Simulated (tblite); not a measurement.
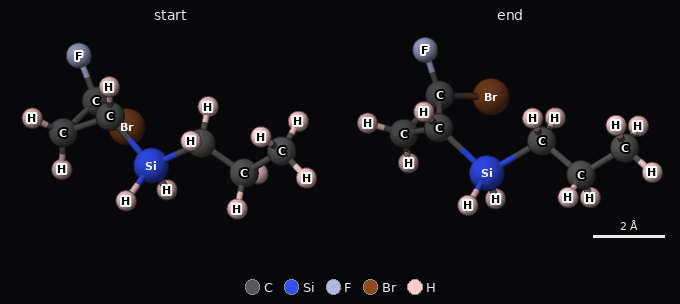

The structure of C6H12BrFSi before (left) and after (right) a relaxation, at one scale.

The picture is a ball-and-stick view, seen at a tilt.

All numbers below come from GFN2-xTB geometry optimisation, gas phase in tblite 0.8.0. 

**What changed between the two?**

The Br atom moves most after the best rigid fit: 1.28 Å. Largest moves by element: Br 1.28 Å, H 1.06 Å, F 0.71 Å, C 0.49 Å, Si 0.29 Å. Near-neighbour distances that change, for instance: C–Si 1.841 → 1.895 Å, C–H 1.128 → 1.080 Å, C–C 1.487 → 1.527 Å, C–Si 1.865 → 1.897 Å. Among the angles between lasting bonds that change: Si–C–C 112.7° → 120.5°, F–C–Br 116.4° → 109.1°, C–C–H 103.7° → 110.5°. Among other motions, torsion angles change about C–Si by about 45°, C–Si by about 30°, C–C by about 25°. Over 194 geometry steps the energy falls by 15.0 kcal/mol.

Timing: the GFN2-xTB geometry optimisation behind this (21 atoms in its input) needed 6.5 s of wall time on one thread of Intel Xeon at 2.5 GHz, with a peak memory of 0.18 GiB. The host was shared, so the time is rough.
